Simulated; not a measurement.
## Run report: GaSb, geometry relaxation (part 1 of 2)

System: GaSb (slab, 4 atoms in the cell).
Method: DFT PBE+D3(BJ), scalar-relativistic, plane waves, PAW, PAW set soft_1, no spin polarisation.

The input holds or restrains some coordinates. Forces given for the steps count only the free coordinates. Figures and captions count atoms from 1; the log counts them from 0 in places.

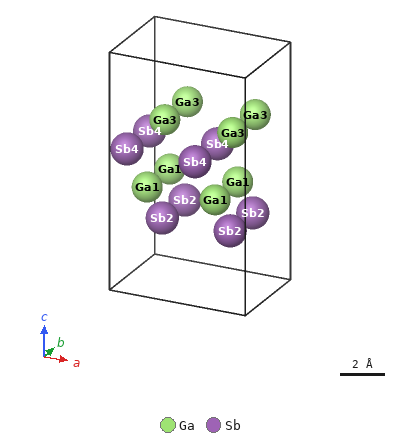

Figure 1. The starting structure (spheres-only view of the 2 × 2 repeat of the cell, with the vacuum cut short, seen slightly off an axis; atoms are numbered from 1 in the order of the input). An atom can appear more than once, as a periodic image.

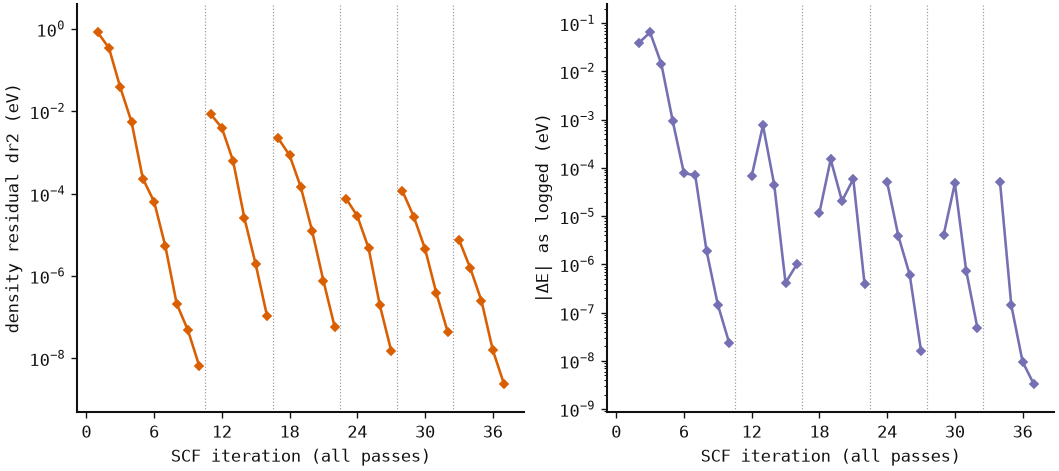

Figure 2. Convergence of the self-consistent field: density residual dr2 and size of the energy change against the SCF iteration. The dotted lines part the SCF passes of the relaxation: geometry steps, rejected trials and re-solves on a re-selected basis. The 6 passes take 5 to 10 iterations each, 37 in all.

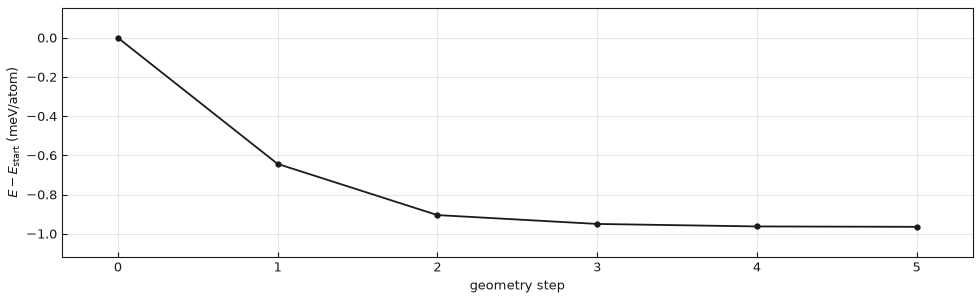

Figure 3. Progress of the restrained relaxation, step by step (the first geometry is step 0 here and step 1 in the log).

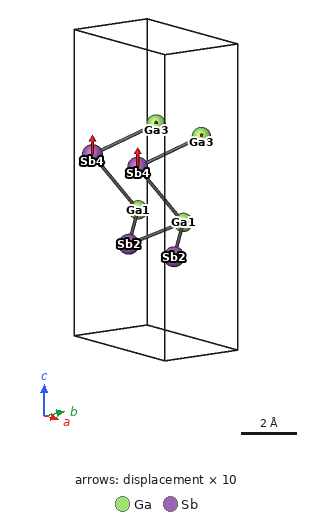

Figure 4. The starting structure with the displacements as red arrows, magnified 10 times (ball-and-stick view of the 2 × 1 repeat of the cell, with the vacuum cut short, seen slightly off an axis). Over 5 geometry steps the energy falls by 1.0 meV per atom. The largest force component goes from 0.12 to 0.00016 eV/Å. The largest move is that of Sb4, 0.073 Å. By element the largest moves are Sb 0.073 Å, Ga 0.014 Å. The cell doesn't change. Among the contacts that change: Ga1–Sb4 3.120 → 3.177 Å, Ga3–Sb4 2.707 → 2.686 Å. (Atoms are counted from 1 in the order of the input.)

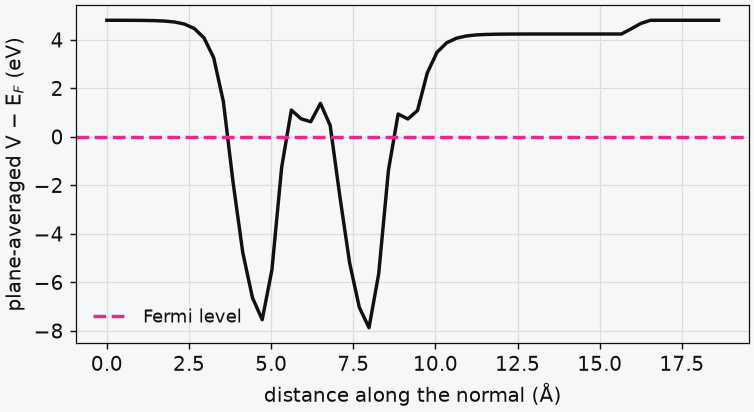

Figure 5. Plane average of the electrostatic potential energy of an electron across the cell, from the Fermi level. The vacuum level lies 4.24 eV above the Fermi level on the upper side and 4.81 eV on the lower.

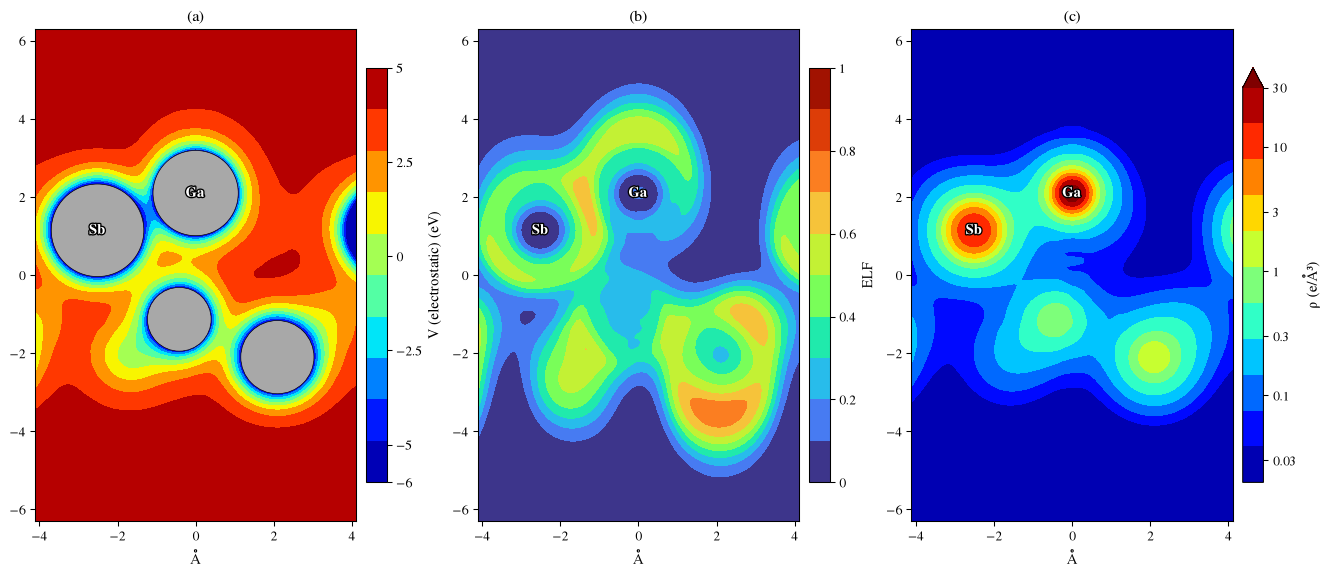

Figure 6. (a) electrostatic potential (local pseudopotential plus Hartree) felt by an electron; (b) ELF; (c) valence charge density (pseudo) on the (110) plane of the calculation cell, a cut from vacuum to vacuum. Grey discs, where drawn, cover atomic cores. Atoms in the plane: Ga and Sb. Ga–Sb (2.69 Å): the density is about 0.38 e/Å³ at the midpoint; the ELF peaks at about 0.65 between the atoms. The density dies away to nearly zero in the vacuum. In a PAW calculation such maps are meaningful between the atoms, not at the nuclei.

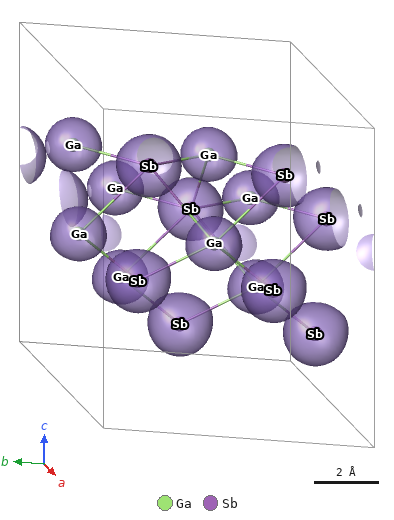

Figure 7. Isosurface of the valence pseudo-density at 0.5 e/Å³ (purple), seen at an oblique angle. Sticks mark near contacts. At this value the density breaks into separate islands; it holds about 75 % of the electrons treated as valence (semicore included). It is pinched off along the Ga–Sb (2.69 Å) contacts. On the grid the lowest density along these lines, outside the cores, is 0.37 e/Å³ (Ga–Sb, 2.69 Å).

The input that produced these results follows, with the program's output.

Input
```yaml
crystal:
  lattice:
    - [4.3491655207, 0.0, 0.0]
    - [-2.1745827604, 3.7664878262, 0.0]
    - [0.0, 0.0, 18.9102906451]
  atoms:
    - { symbol: Ga, position: [0.3333333333, 0.6666666667, 0.2895923633] }
    - { symbol: Sb, position: [0.6666666667, 0.3333333333, 0.2379656709] }
    - { symbol: Ga, position: [1.5555555556, 0.7777777778, 0.4593184858] }
    - { symbol: Sb, position: [1.2222222222, 1.1111111111, 0.4057989158] }
basis:
  ecutwfc: 420
kpoints:
  mp_grid: { grid: [6, 6, 1] }
hamiltonian:
  xc: pbe
  pseudopotentials: { kind: paw, paw: { folder: soft_1 } }
  dispersion: d3bj
scf:
  occupations: { method: gaussian, width: 0.05 }
output:
  forces: true
  eigenvalues: true
  write_density: true
  write_potential: true
  elf: true
  volumetric_format: npy
relax:
  adjacent_minimum: "off"
  f_tol: 0.003
  max_steps: 20
  constraints: [{ site: 1 }, { sites: [0, 2, 3], fix: xy }]
efield:
  axis: 3
  dipole_correction: true
  ramp_width: 0.04
```

Launched with:
```bash
dft run input.yaml --threads 1 --pin off --max-ram 3072MiB --backend cpu --events-out ev --progress --plain --runs-dir out
```

Output
```
Engine: dft, aarch64-unknown-linux-gnu
Pseudopotentials: kind: paw
Pseudopotential: Ga, paw, valence charge 13, recommended cutoff 420 eV (normal), [file]
Pseudopotential: Sb, paw, valence charge 15, recommended cutoff 420 eV (normal), [file]
Functional definition: PBE
  parameter kappa = 0.804
  parameter beta = 0.06672455060314922
  exchange = pbe_x(kappa = kappa, mu = beta*pi^2/3)
  correlation = pbe_c(beta = beta)
Crystal: 4 atoms, lattice volume = 309.771 Å³
Basis set: ecut = 420 eV, 6069 PW (Γ), exchange–correlation on 60×60×256 points (8 copies of the dense FFT grid, shifted against one another)
Bands: 34, of which v1, the nominal top of the filled ones, is band 28 counted from 1 (27 counted from 0)
Symmetry: 2 space group operations
Space group: Cm (ITA 8), of the structure as read, at distance tolerance 6.8e-5 Å
k-points: 13 of 36 (time reversal used)
Non-local potential: Ga, projectors of the file, l = 0: 2, l = 1: 2, l = 2: 3, l = 3: 1
Non-local potential: Sb, projectors of the file, l = 0: 2, l = 1: 2, l = 2: 2, l = 3: 1
PAW form: soft (Blöchl's): semilocal exchange-correlation on the pseudo side does not see the compensation charge
PAW one-centre angular grid: Ga, 590 points (default); XC on 64 Gauss nodes
PAW one-centre angular grid: Sb, 590 points (default); XC on 64 Gauss nodes
Initial density: superposition of atomic densities (neutral atoms: chi_scale 0, normalization atom)
Initial wavefunctions: pseudopotential atomic-orbital guess
Functional: x = pbe(κ = 0.804, μ = 0.2195149727645171), c = pbe(β = 0.06672455060314922)
iter 1 solved again at ethr=1.47e-3 eV; its pass at ethr=3.10e-3 eV (dr2=8.21e-1 eV) is discarded
SCF iter   1: F=—  HF=-20535.436947 eV  |F-HF|=—  |Δ(HF+E_count)|=         —  Δρ=1.36e-2  dr2=8.30e-1  ethr=1.47e-3  p=-0.000 e·Å  D=-8.47e-6 V/Å  ΔV_dip=0.00 eV  dr2_dipole=7.08e-2  V_vac-E_F(+/−)=5.50/5.50 eV  ⟨swp⟩=1.0  Hψ=2522  notcnv=0
efield: sawtooth ramp at fractional position 0.8286 (placed from the atoms, in the widest stretch of the axis that holds none; the zero of the levels goes with the place), width 0.0400; the density the first Hamiltonian is built on has a dipole p = -0.000 e·Å; the dipole correction subtracts the counter field D = -8.47e-6 V/Å, which shifts the + side's vacuum level by +0.00 eV against the − side's; the planar-averaged density in the ramp window peaks in size at 4.5e-6 e/Å³
preconditioner: auto → LDOS  [insulator: Δε(μ)=0.124 eV  Ē_g=12.945 eV  σ=0.050 eV  W_gap=0.65  n_scr=54 (ndim 8)  ℏωp=12.7 eV  f_vac=0.585  D(μ)=1.79/eV (n_scr^D=6)  ε∞_Penn≈2.0  β→1.0]
SCF iter   2: F=—  HF=-20535.398323 eV  |F-HF|=—  |Δ(HF+E_count)|=   3.86e-2  Δρ=6.81e-3  dr2=3.47e-1  ethr=1.47e-3  p=0.101 e·Å  D=5.90e-2 V/Å  ΔV_dip=-1.12 eV  dr2_dipole=9.64e-2  V_vac-E_F(+/−)=3.79/4.91 eV  ⟨swp⟩=4.4  Hψ=1064  notcnv=0  defer=8
SCF iter   3: F=—  HF=-20535.334261 eV  |F-HF|=—  |Δ(HF+E_count)|=   6.41e-2  Δρ=2.51e-3  dr2=3.84e-2  ethr=6.20e-4  p=0.038 e·Å  D=2.22e-2 V/Å  ΔV_dip=-0.42 eV  dr2_dipole=8.29e-3  V_vac-E_F(+/−)=4.41/4.83 eV  ⟨swp⟩=3.1  Hψ=838  notcnv=0  defer=22
SCF iter   4: F=—  HF=-20535.320042 eV  |F-HF|=—  |Δ(HF+E_count)|=   1.42e-2  Δρ=8.41e-4  dr2=5.54e-3  ethr=6.86e-5  p=0.044 e·Å  D=2.55e-2 V/Å  ΔV_dip=-0.48 eV  dr2_dipole=1.21e-3  V_vac-E_F(+/−)=4.31/4.80 eV  ⟨swp⟩=2.0  Hψ=719  notcnv=0  defer=22
SCF iter   5: F=—  HF=-20535.319092 eV  |F-HF|=—  |Δ(HF+E_count)|=   9.50e-4  Δρ=2.22e-4  dr2=2.33e-4  ethr=9.90e-6  p=0.049 e·Å  D=2.85e-2 V/Å  ΔV_dip=-0.54 eV  dr2_dipole=1.19e-5  V_vac-E_F(+/−)=4.24/4.78 eV  ⟨swp⟩=2.0  Hψ=654  notcnv=0  defer=22
SCF iter   6: F=—  HF=-20535.319169 eV  |F-HF|=—  |Δ(HF+E_count)|=   7.74e-5  Δρ=8.10e-5  dr2=6.37e-5  ethr=4.16e-7  p=0.048 e·Å  D=2.81e-2 V/Å  ΔV_dip=-0.53 eV  dr2_dipole=1.19e-5  V_vac-E_F(+/−)=4.24/4.77 eV  ⟨swp⟩=2.0  Hψ=655  notcnv=0  defer=22
SCF iter   7: F=—  HF=-20535.319239 eV  |F-HF|=—  |Δ(HF+E_count)|=   7.00e-5  Δρ=2.79e-5  dr2=5.23e-6  ethr=1.14e-7  p=0.048 e·Å  D=2.81e-2 V/Å  ΔV_dip=-0.53 eV  dr2_dipole=6.90e-7  V_vac-E_F(+/−)=4.23/4.76 eV  ⟨swp⟩=2.1  Hψ=522  notcnv=0  defer=22
iter 8 did not close the SCF: its close was put off until two iterations running show no level that it waits for move by more than its bar (scf_convergence_deferred on its scf_iter line)
SCF iter   8: F=-20535.319241 eV  HF=-20535.319241 eV  |F-HF|=5.80e-9  |Δ(HF+E_count)|=   1.92e-6  Δρ=6.09e-6  dr2=2.12e-7  ethr=4.02e-10  p=0.048 e·Å  D=2.80e-2 V/Å  ΔV_dip=-0.53 eV  dr2_dipole=3.22e-8  V_vac-E_F(+/−)=4.23/4.76 eV  ⟨swp⟩=16.9  Hψ=3992  notcnv=0
iter 9 did not close the SCF: its close was put off until two iterations running show no level that it waits for move by more than its bar (scf_convergence_deferred on its scf_iter line)
SCF iter   9: F=-20535.319241 eV  HF=-20535.319241 eV  |F-HF|=2.29e-8  |Δ(HF+E_count)|=   1.47e-7  Δρ=2.61e-6  dr2=4.77e-8  ethr=3.79e-10  p=0.048 e·Å  D=2.80e-2 V/Å  ΔV_dip=-0.53 eV  dr2_dipole=1.08e-8  V_vac-E_F(+/−)=4.23/4.76 eV  ⟨swp⟩=8.8  Hψ=3349  notcnv=0
SCF iter  10: F=-20535.319242 eV  HF=-20535.319242 eV  |F-HF|=6.18e-11  |Δ(HF+E_count)|=   2.39e-8  Δρ=1.20e-6  dr2=6.50e-9  ethr=8.52e-11  p=0.048 e·Å  D=2.80e-2 V/Å  ΔV_dip=-0.53 eV  dr2_dipole=1.28e-9  V_vac-E_F(+/−)=4.23/4.76 eV  ⟨swp⟩=8.1  Hψ=2994  notcnv=0
SCF 1 converged in 10 iterations: F = -20535.319242 eV  dr2 = 6.50e-9
  greatest PAW one-centre occupation: 0.996 electrons in one spin orbital (limit 2), on the Sb atom at site 3 (counted from 0), in its partial waves of l = 2
relax step   1: F+E_penalty+E_count = -20535.31924150 eV  Δ(F+E_penalty+E_count) = +0.000e0 eV  max|allowed force component| = 1.173e-1 eV/Å  Δτ_max = 0.0000 Å  (10 SCF iters, dr2 threshold 2.25e-7 eV, accepted)
Initial density: handed on by an earlier stage of this run
Initial wavefunctions: those handed on with the density
iter 1 solved again at ethr=1.54e-5 eV; its pass at ethr=3.10e-3 eV (dr2=8.63e-3 eV) is discarded
SCF iter   1: F=—  HF=-20535.322688 eV  |F-HF|=—  |Δ(HF+E_count)|=         —  Δρ=1.95e-3  dr2=8.61e-3  ethr=1.54e-5  p=0.048 e·Å  D=2.80e-2 V/Å  ΔV_dip=-0.53 eV  dr2_dipole=1.53e-4  V_vac-E_F(+/−)=4.26/4.79 eV  ⟨swp⟩=2.0  Hψ=1726  notcnv=0  defer=21
efield: sawtooth ramp at fractional position 0.8286 (handed on by an earlier solve), width 0.0400; the density the first Hamiltonian is built on has a dipole p = 0.048 e·Å; the dipole correction subtracts the counter field D = 2.80e-2 V/Å, which shifts the + side's vacuum level by -0.53 eV against the − side's; the planar-averaged density in the ramp window peaks in size at 5.8e-6 e/Å³
preconditioner: auto → LDOS  [insulator: Δε(μ)=0.086 eV  Ē_g=13.115 eV  σ=0.050 eV  W_gap=0.77  n_scr=54 (ndim 8)  ℏωp=12.7 eV  f_vac=0.594  D(μ)=0.83/eV (n_scr^D=4)  ε∞_Penn≈1.9  β→1.0]
SCF iter   2: F=—  HF=-20535.322621 eV  |F-HF|=—  |Δ(HF+E_count)|=   6.69e-5  Δρ=7.39e-4  dr2=3.97e-3  ethr=1.54e-5  p=0.052 e·Å  D=3.05e-2 V/Å  ΔV_dip=-0.58 eV  dr2_dipole=5.34e-5  V_vac-E_F(+/−)=4.25/4.82 eV  ⟨swp⟩=2.0  Hψ=842  notcnv=0  defer=21
SCF iter   3: F=—  HF=-20535.321860 eV  |F-HF|=—  |Δ(HF+E_count)|=   7.60e-4  Δρ=2.40e-4  dr2=6.20e-4  ethr=7.09e-6  p=0.054 e·Å  D=3.18e-2 V/Å  ΔV_dip=-0.60 eV  dr2_dipole=7.19e-5  V_vac-E_F(+/−)=4.21/4.81 eV  ⟨swp⟩=2.0  Hψ=822  notcnv=0  defer=21
SCF iter   4: F=—  HF=-20535.321816 eV  |F-HF|=—  |Δ(HF+E_count)|=   4.43e-5  Δρ=6.35e-5  dr2=2.53e-5  ethr=1.11e-6  p=0.053 e·Å  D=3.11e-2 V/Å  ΔV_dip=-0.59 eV  dr2_dipole=1.13e-6  V_vac-E_F(+/−)=4.22/4.81 eV  ⟨swp⟩=2.0  Hψ=657  notcnv=0  defer=21
SCF iter   5: F=—  HF=-20535.321816 eV  |F-HF|=—  |Δ(HF+E_count)|=   4.15e-7  Δρ=2.86e-5  dr2=1.92e-6  ethr=4.51e-8  p=0.053 e·Å  D=3.11e-2 V/Å  ΔV_dip=-0.59 eV  dr2_dipole=3.98e-8  V_vac-E_F(+/−)=4.22/4.81 eV  ⟨swp⟩=2.0  Hψ=788  notcnv=0  defer=21
SCF iter   6: F=-20535.321816 eV  HF=-20535.321815 eV  |F-HF|=2.26e-7  |Δ(HF+E_count)|=   1.00e-6  Δρ=6.77e-6  dr2=1.08e-7  ethr=1.54e-9  p=0.053 e·Å  D=3.11e-2 V/Å  ΔV_dip=-0.59 eV  dr2_dipole=2.02e-9  V_vac-E_F(+/−)=4.22/4.81 eV  ⟨swp⟩=18.1  Hψ=4510  notcnv=0
SCF 2 converged in 6 iterations: F = -20535.321816 eV  dr2 = 1.08e-7
relax step   2: F+E_penalty+E_count = -20535.32181557 eV  Δ(F+E_penalty+E_count) = -2.574e-3 eV  max|allowed force component| = 4.746e-2 eV/Å  Δτ_max = 0.1065 Å  (6 SCF iters, dr2 threshold 8.60e-7 eV, accepted)
```

Timing: the PBE+D3(BJ) relaxation behind this (4 atoms in its input) took 2.3 min (wall time) on one thread of Arm Neoverse N1, with a peak memory of 0.49 GiB. The host was shared, and the program was a development build.
